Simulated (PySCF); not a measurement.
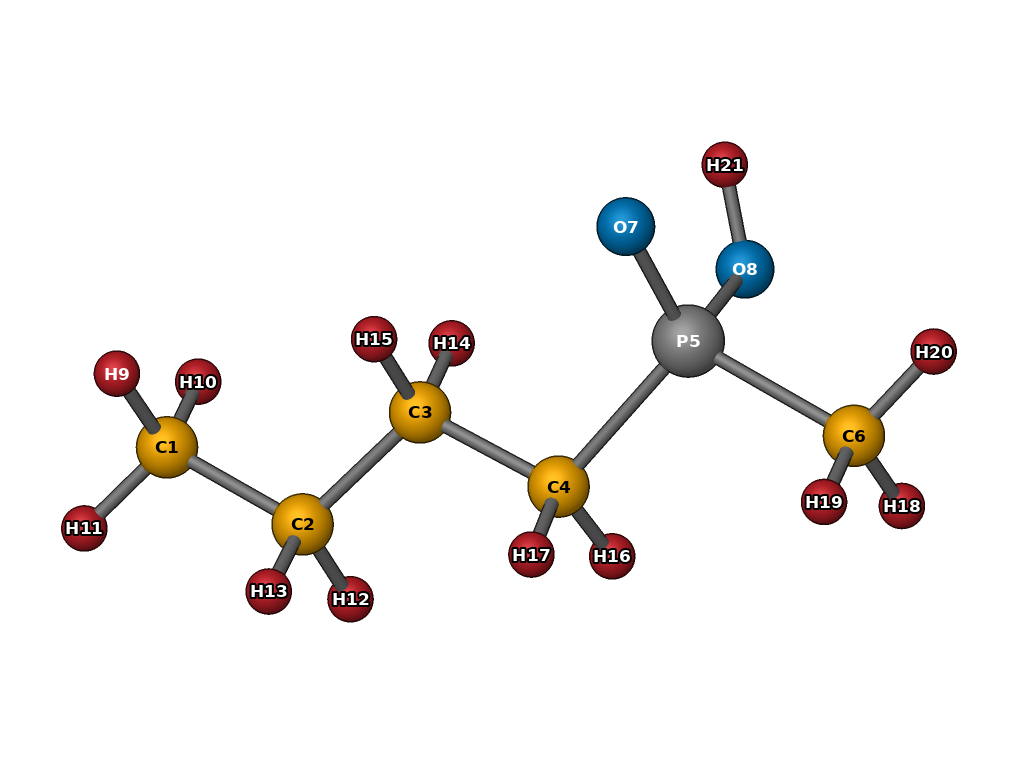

The questions are on isotropic NMR shieldings of the O atoms. The geometry was computed by an optimisation with GFN2-xTB. No frequency run is at hand to confirm it as a minimum. Properties computed with GIAO PBE0/pcSseg-1 NMR shielding, non-relativistic, gas phase (PySCF 2.14.0).

List the isotropic NMR shieldings of the O atoms.

```tsv
atom	σ (ppm)
O7	188.8
O8	226.8
```

The geometry is semi-empirical. Around P such bond lengths and angles can be off by a tenth of an ångström or more and by several degrees, and values that hang on the shape move with them.

The PBE0/pcSseg-1 NMR shielding run behind this (21 atoms in its input) took 1.7 min of wall time on one thread (processor not recorded).
